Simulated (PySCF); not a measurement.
**Run report: AlCl$_{2}$F, geometry relaxation (part 1 of 3)**

AlCl$_{2}$F, computed with HF/ma-def2-SVP, RHF (PySCF 2.14.0).

The atoms were displaced at random from an optimised geometry. Figures and captions count atoms from 1; the log counts them from 0 in places.

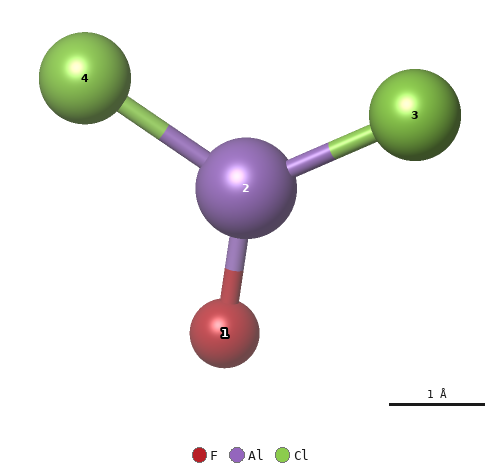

**Figure 1.** The input geometry (ball-and-stick view, seen at a tilt; atoms are numbered from 1 in the order of the input). Sticks mark near contacts. Bond lengths as drawn: Al–Cl 2.01 to 2.06 Å and Al–F 1.61 Å.

**Input file (run.py)**
```python
# [F][Al]([Cl])[Cl]
from pyscf import gto, scf
from pyscf.geomopt.geometric_solver import kernel as optimise

mol = gto.Mole()
mol.atom = 'geometry.xyz'
mol.max_memory = 1860
mol.basis = 'ma-def2-svp'
mol.charge = 0
mol.verbose = 4
mol.build()

myscf = scf.RHF(mol)
myscf = myscf.density_fit(auxbasis='def2-universal-jkfit')
converged, mol_eq = optimise(myscf, maxsteps=100, convergence_set='GAU_TIGHT')
print('converged:', converged)
print(mol_eq.tostring())

myscf.reset(mol_eq)
mol = mol_eq
myscf.kernel()
e_final = myscf.e_tot
print(f'total energy: {e_final:.8f} hartree')
```

**File geometry.xyz**
```
4
AlCl2F
F      0.025912     0.434289     1.639071
Al    -0.009659     0.001664     0.089908
Cl     1.172826    -1.402698    -0.718734
Cl    -1.286160     1.076537    -1.120309
```

Run on 1 thread of Intel Xeon @ 2.50GHz (Skylake/Cascade Lake), 189 GiB of memory available, shared host.

Launched with:
```bash
OMP_NUM_THREADS=1 python run.py
```

**The program's output**
```
PySCF version 2.14.0

[INPUT] num. atoms = 4
[INPUT] num. electrons = 56
[INPUT] charge = 0
[INPUT] spin (= nelec alpha-beta = 2S) = 0
[INPUT] symmetry False subgroup None
[INPUT] Mole.unit = angstrom
[INPUT] Symbol           X                Y                Z      unit          X                Y                Z       unit  Magmom
[INPUT]  1 F      0.025912000000   0.434289000000   1.639071000000 AA    0.048966583340   0.820687268911   3.097395288717 Bohr   0.0
[INPUT]  2 Al    -0.009659000000   0.001664000000   0.089908000000 AA   -0.018252864637   0.003144504271   0.169901496407 Bohr   0.0
[INPUT]  3 Cl     1.172826000000  -1.402698000000  -0.718734000000 AA    2.216319931769  -2.650715055475  -1.358210416413 Bohr   0.0
[INPUT]  4 Cl    -1.286160000000   1.076537000000  -1.120309000000 AA   -2.430490152371   2.034360092961  -2.117077184885 Bohr   0.0

nuclear repulsion = 248.243571109343
number of shells = 38
number of NR pGTOs = 148
number of NR cGTOs = 84
basis = ma-def2-svp
ecp = {}
Create scanner for <class 'pyscf.df.grad.rhf.Gradients'>
Create scanner for <class 'pyscf.df.df_jk.DFRHF'>

#|     Arguments passed to driver run_optimizer():      |#
convergence_set           GAU_TIGHT
customengine              <pyscf.geomopt.geometric_solver.PySCFEngine object>
maxiter                   100
----------------------------------------------------------
Custom engine selected.
Bonds will be generated from interatomic distances less than 1.20 times sum of covalent radii
12 internal coordinates being used (instead of 12 Cartesians)
Internal coordinate system (atoms numbered from 1):
Distance 1-2
Distance 2-3
Distance 2-4
Angle 1-2-4
Angle 3-2-4
Out-of-Plane 2-1-3-4
Translation-X 1-4
Translation-Y 1-4
Translation-Z 1-4
Rotation-A 1-4
Rotation-B 1-4
Rotation-C 1-4
<class 'geometric.internal.Distance'> : 3
<class 'geometric.internal.Angle'> : 2
<class 'geometric.internal.OutOfPlane'> : 1
<class 'geometric.internal.TranslationX'> : 1
<class 'geometric.internal.TranslationY'> : 1
<class 'geometric.internal.TranslationZ'> : 1
<class 'geometric.internal.RotationA'> : 1
<class 'geometric.internal.RotationB'> : 1
<class 'geometric.internal.RotationC'> : 1
> ===== Optimization Info: ====
> Job type: Energy minimization
> Maximum number of optimization cycles: 100
> Initial / maximum trust radius (Angstrom): 0.100 / 0.300
> Convergence Criteria:
> Will converge when all 5 criteria are reached:
>  |Delta-E| < 1.00e-06
>  RMS-Grad  < 1.00e-05
>  Max-Grad  < 1.50e-05
>  RMS-Disp  < 4.00e-05
>  Max-Disp  < 6.00e-05
> === End Optimization Info ===

Geometry optimization cycle 1
Cartesian coordinates (Angstrom)
 Atom        New coordinates             dX        dY        dZ
   F   0.025912   0.434289   1.639071    0.000000  0.000000 -0.000000
  Al  -0.009659   0.001664   0.089908    0.000000 -0.000000  0.000000
  Cl   1.172826  -1.402698  -0.718734    0.000000  0.000000  0.000000
  Cl  -1.286160   1.076537  -1.120309    0.000000  0.000000  0.000000

WARN: Mole.unit (angstrom) is changed to Bohr

New geometry
   1 F      0.025912000000   0.434289000000   1.639071000000 AA    0.048966583340   0.820687268911   3.097395288717 Bohr
   2 Al    -0.009659000000   0.001664000000   0.089908000000 AA   -0.018252864637   0.003144504271   0.169901496407 Bohr
   3 Cl     1.172826000000  -1.402698000000  -0.718734000000 AA    2.216319931769  -2.650715055475  -1.358210416413 Bohr
   4 Cl    -1.286160000000   1.076537000000  -1.120309000000 AA   -2.430490152371   2.034360092961  -2.117077184885 Bohr

******** <class 'pyscf.scf.hf.DFRHF_Scanner'> ********
method = DFRHF_Scanner
initial guess = minao
damping factor = 0
level_shift factor = 0
DIIS = <class 'pyscf.scf.diis.CDIIS'>
diis_start_cycle = 1
diis_space = 8
diis_damp = 0
SCF conv_tol = 1e-09
SCF conv_tol_grad = None
SCF max_cycles = 50
direct_scf = False
Set gradient conv threshold to 3.16228e-05
Initial guess from minao.
******** <class 'pyscf.df.df.DF'> ********
auxbasis = def2-universal-jkfit
init E= -1260.27964626416
  HOMO = -0.45666456620611  LUMO = -0.0311464054711972  gap/eV = 11.57894
cycle= 1 E= -1260.07934106051  delta_E=  0.2  |g|= 0.532  |ddm|= 2.19
  HOMO = -0.480250589233343  LUMO = 0.0091617134395281  gap/eV = 13.31759
cycle= 2 E= -1260.12941768627  delta_E= -0.0501  |g|= 0.306  |ddm|= 0.867
  HOMO = -0.481245721629269  LUMO = 0.0182815816490116  gap/eV = 13.59283
cycle= 3 E= -1260.14587598438  delta_E= -0.0165  |g|= 0.0369  |ddm|= 0.261
  HOMO = -0.480110673843987  LUMO = 0.0203884262551988  gap/eV = 13.61927
cycle= 4 E= -1260.14631731089  delta_E= -0.000441  |g|= 0.0111  |ddm|= 0.0577
  HOMO = -0.479101914787144  LUMO = 0.0199568868809301  gap/eV = 13.58008
cycle= 5 E= -1260.14636629609  delta_E= -4.9e-05  |g|= 0.00188  |ddm|= 0.0203
  HOMO = -0.479386333372989  LUMO = 0.0198901706133898  gap/eV = 13.58601
cycle= 6 E= -1260.14636867237  delta_E= -2.38e-06  |g|= 0.000421  |ddm|= 0.00472
  HOMO = -0.479339630457481  LUMO = 0.0198869488857625  gap/eV = 13.58465
cycle= 7 E= -1260.14636879642  delta_E= -1.24e-07  |g|= 0.000103  |ddm|= 0.0011
  HOMO = -0.479363611004046  LUMO = 0.0198851681794565  gap/eV = 13.58525
cycle= 8 E= -1260.14636880236  delta_E= -5.94e-09  |g|= 2.26e-05  |ddm|= 0.000253
  HOMO = -0.479360352750354  LUMO = 0.0198862884714139  gap/eV = 13.58519
cycle= 9 E= -1260.1463688027  delta_E= -3.43e-10  |g|= 5.2e-06  |ddm|= 7.21e-05
  HOMO = -0.47936079000087  LUMO = 0.0198861468966953  gap/eV = 13.58520
Extra cycle  E= -1260.14636880272  delta_E= -1.71e-11  |g|= 2.1e-06  |ddm|= 1.44e-05
converged SCF energy = -1260.14636880272

******** <class 'pyscf.grad.rhf.Gradients_Scanner'> for <class 'pyscf.scf.hf.DFRHF_Scanner'> ********
unit = Eh/Bohr
--------------- DFRHF_Scanner gradients ---------------
         x                y                z
0 F    -0.0025756265    -0.0022809769    -0.0230356898
1 Al     0.0145769083    -0.0167263996     0.0068347801
2 Cl    -0.0196363009     0.0239988924     0.0098205071
3 Cl     0.0076350191    -0.0049915160     0.0063804026
----------------------------------------------
cycle 1: E = -1260.1463688  dE = -1260.15  norm(grad) = 0.0475746
Step    0 : Gradient = 2.379e-02/3.253e-02 (rms/max) Energy = -1260.1463688027
Hessian Eigenvalues: 4.50000e-02 5.00000e-02 5.00000e-02 ... 2.84099e-01 3.39016e-01 4.95473e-01

Geometry optimization cycle 2
Cartesian coordinates (Angstrom)
 Atom        New coordinates             dX        dY        dZ
   F   0.043716   0.379508   1.656257    0.017804 -0.054781  0.017186
  Al   0.012515   0.073832   0.052198    0.022174  0.072168 -0.037710
  Cl   1.192918  -1.445532  -0.674155    0.020092 -0.042834  0.044579
  Cl  -1.346230   1.101984  -1.144364   -0.060070  0.025447 -0.024055
New geometry
   1 F      0.043715545773   0.379507697902   1.656257268337 AA    0.082610408897   0.717165611199   3.129872628977 Bohr
   2 Al     0.012514779859   0.073832252052   0.052198208782 AA    0.023649506442   0.139522735537   0.098640318790 Bohr
   3 Cl     1.192918232528  -1.445531600416  -0.674155033698 AA    2.254288748479  -2.731658829191  -1.273968379187 Bohr
   4 Cl    -1.346229558156   1.101983650461  -1.144364443417 AA   -2.544005165710   2.082447293120  -2.162535384748 Bohr

******** <class 'pyscf.scf.hf.DFRHF_Scanner'> ********
method = DFRHF_Scanner
initial guess = minao
damping factor = 0
level_shift factor = 0
DIIS = <class 'pyscf.scf.diis.CDIIS'>
diis_start_cycle = 1
diis_space = 8
diis_damp = 0
SCF conv_tol = 1e-09
SCF conv_tol_grad = None
SCF max_cycles = 50
direct_scf = False
Set gradient conv threshold to 3.16228e-05
******** <class 'pyscf.df.df.DF'> ********
auxbasis = def2-universal-jkfit
init E= -1260.10738630162
  HOMO = -0.492574549237048  LUMO = 0.0106621786222094  gap/eV = 13.69377
cycle= 1 E= -1260.14913395027  delta_E= -0.0417  |g|= 0.0295  |ddm|= 0.204
  HOMO = -0.482050757763167  LUMO = 0.0181760281527579  gap/eV = 13.61186
cycle= 2 E= -1260.14951004934  delta_E= -0.000376  |g|= 0.0112  |ddm|= 0.056
  HOMO = -0.483060613506276  LUMO = 0.0176161476404118  gap/eV = 13.62411
cycle= 3 E= -1260.14955625021  delta_E= -4.62e-05  |g|= 0.00421  |ddm|= 0.0174
  HOMO = -0.483178665055027  LUMO = 0.0177014053005902  gap/eV = 13.62964
cycle= 4 E= -1260.14956594352  delta_E= -9.69e-06  |g|= 0.00131  |ddm|= 0.01
  HOMO = -0.483037616880603  LUMO = 0.0177538419938523  gap/eV = 13.62723
cycle= 5 E= -1260.14956654911  delta_E= -6.06e-07  |g|= 0.000302  |ddm|= 0.00234
  HOMO = -0.483009311945646  LUMO = 0.0177590761793707  gap/eV = 13.62660
cycle= 6 E= -1260.14956660528  delta_E= -5.62e-08  |g|= 6.89e-05  |ddm|= 0.000988
  HOMO = -0.483019514337657  LUMO = 0.0177606948484934  gap/eV = 13.62692
cycle= 7 E= -1260.14956660858  delta_E= -3.31e-09  |g|= 1.97e-05  |ddm|= 0.000269
  HOMO = -0.483016124929259  LUMO = 0.0177604330538474  gap/eV = 13.62682
cycle= 8 E= -1260.14956660885  delta_E= -2.67e-10  |g|= 4.69e-06  |ddm|= 8.02e-05
  HOMO = -0.483016632384707  LUMO = 0.0177603958955626  gap/eV = 13.62684
Extra cycle  E= -1260.14956660887  delta_E= -1.66e-11  |g|= 1.98e-06  |ddm|= 1.16e-05
converged SCF energy = -1260.14956660887

******** <class 'pyscf.grad.rhf.Gradients_Scanner'> for <class 'pyscf.scf.hf.DFRHF_Scanner'> ********
unit = Eh/Bohr
--------------- DFRHF_Scanner gradients ---------------
         x                y                z
0 F    -0.0009997782    -0.0026827808    -0.0042914779
1 Al     0.0085728820    -0.0023265157    -0.0004572081
2 Cl    -0.0065242484     0.0060724376     0.0043228888
3 Cl    -0.0010488553    -0.0010631411     0.0004257972
----------------------------------------------
cycle 2: E = -1260.14956661  dE = -0.00319781  norm(grad) = 0.0143621
Step    1 : Displace = 7.035e-02/8.439e-02 (rms/max) Trust = 1.000e-01 (=) Grad = 7.181e-03/9.906e-03 (rms/max) E (change) = -1260.1495666089 (-3.198e-03) Quality = 1.002
Hessian Eigenvalues: 5.00000e-02 5.00000e-02 5.00000e-02 ... 2.72702e-01 2.97916e-01 4.77513e-01

Geometry optimization cycle 3
Cartesian coordinates (Angstrom)
 Atom        New coordinates             dX        dY        dZ
   F   0.080684   0.407762   1.657621    0.036968  0.028254  0.001364
  Al  -0.078690   0.002979   0.069638   -0.091205 -0.070853  0.017440
  Cl   1.235684  -1.436733  -0.680356    0.042766  0.008798 -0.006201
  Cl  -1.334759   1.135784  -1.156967    0.011471  0.033801 -0.012602
New geometry
   1 F      0.080683556568   0.407762081362   1.657621207018 AA    0.152469824669   0.770558657756   3.132450099535 Bohr
   2 Al    -0.078689797585   0.002979037181   0.069637764743 AA   -0.148702166234   0.005629564387   0.131596303291 Bohr
   3 Cl     1.235684281039  -1.436733385842  -0.680356343578 AA    2.335104867594  -2.715032613260  -1.285687156472 Bohr
   4 Cl    -1.334759040018   1.135784267301  -1.156966628185 AA   -2.522329027921   2.146321201789  -2.186350062530 Bohr

******** <class 'pyscf.scf.hf.DFRHF_Scanner'> ********
method = DFRHF_Scanner
initial guess = minao
damping factor = 0
level_shift factor = 0
DIIS = <class 'pyscf.scf.diis.CDIIS'>
diis_start_cycle = 1
diis_space = 8
diis_damp = 0
SCF conv_tol = 1e-09
SCF conv_tol_grad = None
SCF max_cycles = 50
direct_scf = False
Set gradient conv threshold to 3.16228e-05
******** <class 'pyscf.df.df.DF'> ********
auxbasis = def2-universal-jkfit
init E= -1260.11436307905
  HOMO = -0.492857032328974  LUMO = 0.00776890169831335  gap/eV = 13.62273
cycle= 1 E= -1260.14865885335  delta_E= -0.0343  |g|= 0.0307  |ddm|= 0.241
  HOMO = -0.481595670185088  LUMO = 0.0148157073621107  gap/eV = 13.50804
cycle= 2 E= -1260.14912777217  delta_E= -0.000469  |g|= 0.0117  |ddm|= 0.0652
  HOMO = -0.483058239808538  LUMO = 0.0142088535016605  gap/eV = 13.53133
cycle= 3 E= -1260.14919041036  delta_E= -6.26e-05  |g|= 0.0051  |ddm|= 0.0217
  HOMO = -0.483094052087145  LUMO = 0.014385855681827  gap/eV = 13.53712
cycle= 4 E= -1260.149202803  delta_E= -1.24e-05  |g|= 0.0013  |ddm|= 0.0113
  HOMO = -0.482912475263433  LUMO = 0.0144850826502454  gap/eV = 13.53488
cycle= 5 E= -1260.14920345829  delta_E= -6.55e-07  |g|= 0.000299  |ddm|= 0.00249
  HOMO = -0.482911804951001  LUMO = 0.0144938515255575  gap/eV = 13.53510
cycle= 6 E= -1260.14920352165  delta_E= -6.34e-08  |g|= 6.47e-05  |ddm|= 0.00105
  HOMO = -0.482922624016762  LUMO = 0.0144968770241016  gap/eV = 13.53547
cycle= 7 E= -1260.14920352448  delta_E= -2.84e-09  |g|= 2.06e-05  |ddm|= 0.000232
  HOMO = -0.482920407455272  LUMO = 0.0144965756802358  gap/eV = 13.53541
cycle= 8 E= -1260.14920352479  delta_E= -3.09e-10  |g|= 4.88e-06  |ddm|= 7.85e-05
  HOMO = -0.482920959640861  LUMO = 0.0144965722847483  gap/eV = 13.53542
Extra cycle  E= -1260.14920352481  delta_E= -1.77e-11  |g|= 2.12e-06  |ddm|= 1.04e-05
converged SCF energy = -1260.14920352481

******** <class 'pyscf.grad.rhf.Gradients_Scanner'> for <class 'pyscf.scf.hf.DFRHF_Scanner'> ********
unit = Eh/Bohr
--------------- DFRHF_Scanner gradients ---------------
         x                y                z
0 F     0.0036155214     0.0022144397     0.0036251579
1 Al    -0.0071660893    -0.0057359522    -0.0011259545
2 Cl     0.0037734776    -0.0000589027    -0.0002070365
3 Cl    -0.0002229098     0.0035804152    -0.0022921669
----------------------------------------------
cycle 3: E = -1260.14920352  dE = 0.000363084  norm(grad) = 0.0122085
Step    2 : Displace = 6.924e-02/1.169e-01 (rms/max) Trust = 1.414e-01 (+) Grad = 6.104e-03/9.248e-03 (rms/max) E (change) = -1260.1492035248 (+3.631e-04) Quality = -0.332
Hessian Eigenvalues: 5.00000e-02 5.00000e-02 5.00000e-02 ... 2.72731e-01 2.89792e-01 4.82159e-01
```

The PySCF run behind this (4 atoms in its input) needed 24 s (wall time) on one thread of Intel Xeon at 2.5 GHz (Skylake/Cascade Lake). The machine was shared with other jobs, which can slow a run.
